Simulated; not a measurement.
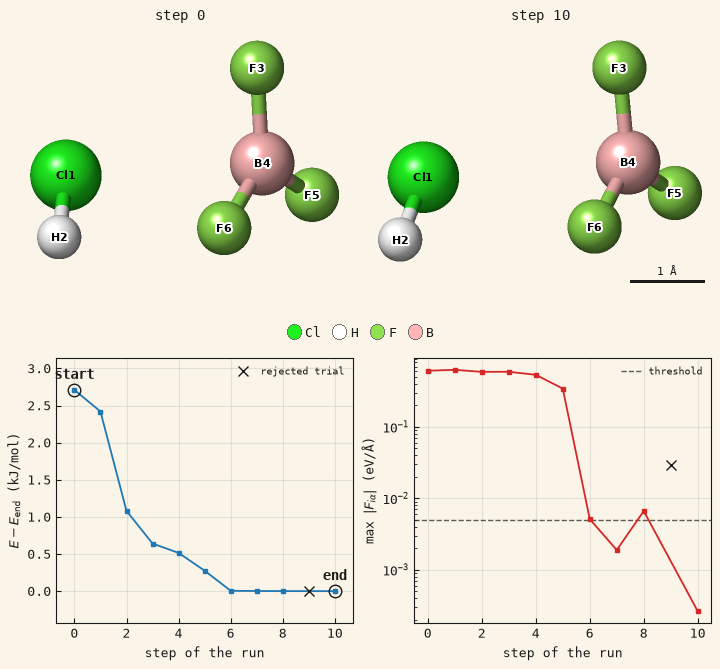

First and last geometry of a relaxation of BHClF3, with the history of the run. A ball-and-stick model, seen from a free direction.

These are results of RKS PBE0-D4/def2-TZVP, not measurements.

The input:
```yaml
crystal:
  periodic: [false, false, false]
  atoms:
    - {symbol: Cl, position_ang: [-0.654768, 0.307715, -1.930070]}
    - {symbol: H, position_ang: [0.633717, 0.151680, -1.927251]}
    - {symbol: F, position_ang: [-0.769947, -1.182389, 1.086550]}
    - {symbol: B, position_ang: [-0.008902, -0.110121, 0.938749]}
    - {symbol: F, position_ang: [-0.441043, 1.076603, 1.333843]}
    - {symbol: F, position_ang: [1.240745, -0.243487, 0.498180]}
basis:
  gaussian: {orbitals: def2-TZVP}
hamiltonian: {xc: pbe0, dispersion: d4}
relax: {f_tol: 0.005, max_steps: 200}
```

Command:
```bash
dft run in.yaml --threads 4 --pin off --events-out ev --progress --plain --max-ram 9574MiB
```

Read the history and describe the run.

Answer. It converged. After 9 accepted moves (10 points after the start) the energy has fallen by 2.71 kJ/mol. Largest force component: 0.61 eV/Å at the start, 0.00026 eV/Å at the end. The line search rejected the trial step at point 9 of the run, counted from 0. The forces were under the threshold at step 7 (counted from 0), but the run went on from there. The largest move after the best rigid fit is that of H2, 0.27 Å. By element the largest moves are H 0.27 Å, F 0.15 Å, B 0.09 Å, Cl 0.04 Å. Among the contacts that change: Cl1–H2 1.298 → 1.281 Å, B4–F6 1.332 → 1.316 Å, B4–F5 1.323 → 1.311 Å.

Limits of the set-up: the start holds two separate molecules, 2.5 Å apart at their closest, whose relative position is a soft coordinate.

Run time: the PBE0-D4/def2-TZVP relaxation behind this (6 atoms in its input) took 7 s of wall time on 4 threads of AMD EPYC 9R45. The host was shared, and the program was a development build.
